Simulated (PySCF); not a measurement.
C₄H₇NO (crotonamide)

```yaml
atoms:
  - { symbol: C, position_ang: [-2.2983, -0.0490, -0.5862] }
  - { symbol: C, position_ang: [-0.9502, -0.2353, 0.0080] }
  - { symbol: C, position_ang: [0.1993, 0.1033, -0.5665] }
  - { symbol: C, position_ang: [1.4889, -0.1283, 0.1180] }
  - { symbol: N, position_ang: [2.5788, 0.2674, -0.5921] }
  - { symbol: O, position_ang: [1.5935, -0.6277, 1.2199] }
  - { symbol: H, position_ang: [-2.8034, -1.0111, -0.6684] }
  - { symbol: H, position_ang: [-2.2395, 0.4070, -1.5717] }
  - { symbol: H, position_ang: [-2.9055, 0.5821, 0.0624] }
  - { symbol: H, position_ang: [-0.9101, -0.6852, 0.9921] }
  - { symbol: H, position_ang: [0.2301, 0.5563, -1.5481] }
  - { symbol: H, position_ang: [2.5085, 0.6832, -1.5026] }
  - { symbol: H, position_ang: [3.4904, 0.1396, -0.1865] }
```

Geometry: GFN2-xTB.

Method: KT2/pcSseg-1, SCF density, gas phase, non-relativistic in PySCF 2.14.0.

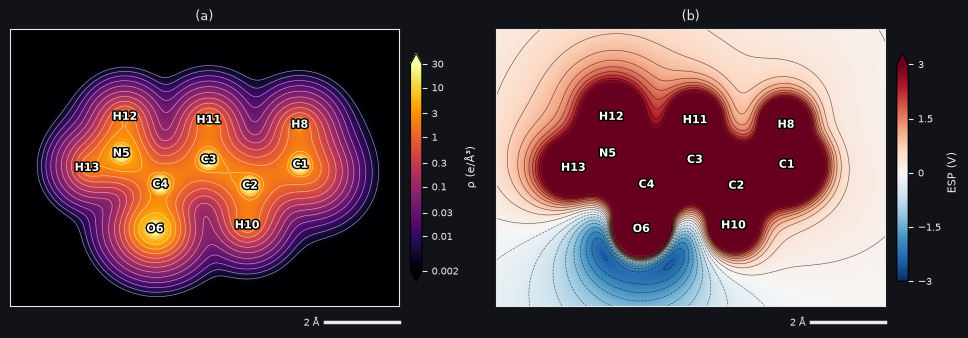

Figure 1. (a) electron density; (b) electrostatic potential on the plane of atoms H12, N5 and H13.

Q: Describe what can be read from this map.

A: The plane passes through C, N, O and H nuclei.
C–O (1.21 Å): ρ is about 3.2 e/Å³ halfway.
C–C (1.33 Å): ρ is about 2.3 e/Å³ halfway.
C–N (1.36 Å): the density is about 2.3 e/Å³ at the midpoint.
N–H (1.00 Å): ρ at the midpoint is about 2.9 e/Å³.
C–C (1.48 Å): the density is about 1.8 e/Å³ at the midpoint.
In this plane, outside the dense part of the molecule, the potential is most negative (−2.5 V) near O6.

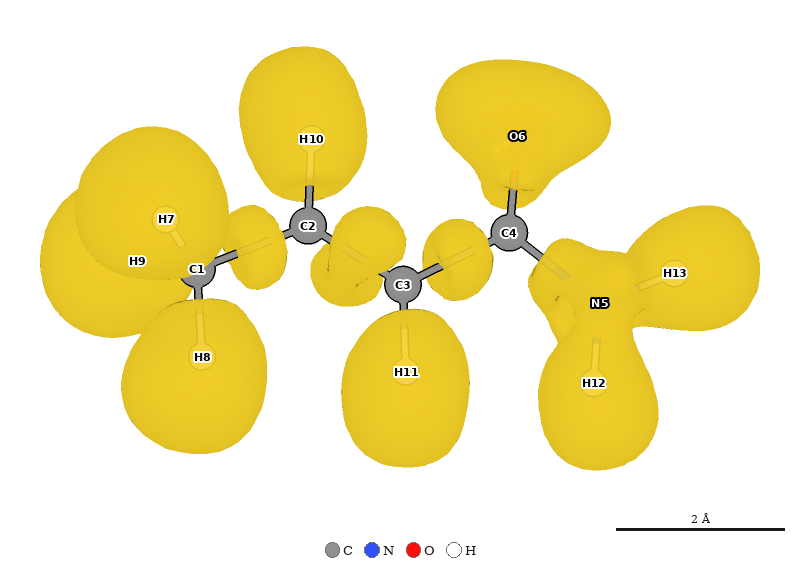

Figure 2. Isosurface of the ELF at 0.75 (yellow), seen at an oblique angle. Core shells and regions of very low density are left out.

Q: What do the ELF domains correspond to?

A: At this value the surface marks out three regions between bonded C–C atoms (shared pairs), five regions around hydrogen nuclei, one region on O in which the atom's valence shell and bonds are merged and one joined region spread over several atoms (H, N), in which their bonds and any lone pairs are merged.


C–O (1.21 Å): the ELF peaks at about 0.85 between the atoms; a short, multiple covalent bond. C–C (1.33 Å): the ELF peaks at about 0.95 between the atoms: a multiple bond.

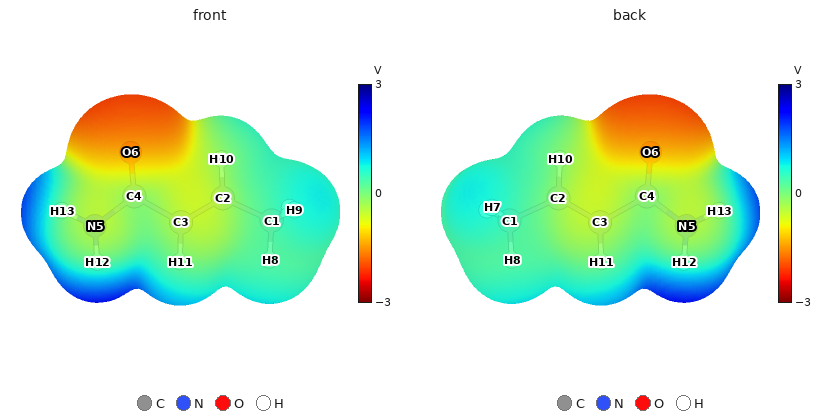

Figure 3. The electrostatic potential painted on the density surface at 0.002 e/bohr³, seen from the front and from behind; red is negative and blue positive.

Q: Which sites attract a positive test charge, and which a negative one?

A: A positive charge is drawn to the negative regions and a negative charge to the positive ones. The most negative region (about −2.0 V) lies over O6, the most positive (about +2.1 V) over H12. O6 is a likely acceptor of a hydrogen bond.

Q: What dipole moment does the calculation give?

A: Its dipole moment is 3.48 D.

Cost: the KT2/pcSseg-1 NMR shielding run behind this (13 atoms in its input) needed 24 s of wall time on one thread of Intel Xeon Platinum 8488C, with a peak memory of 0.55 GiB. The host was shared, so the time is rough.
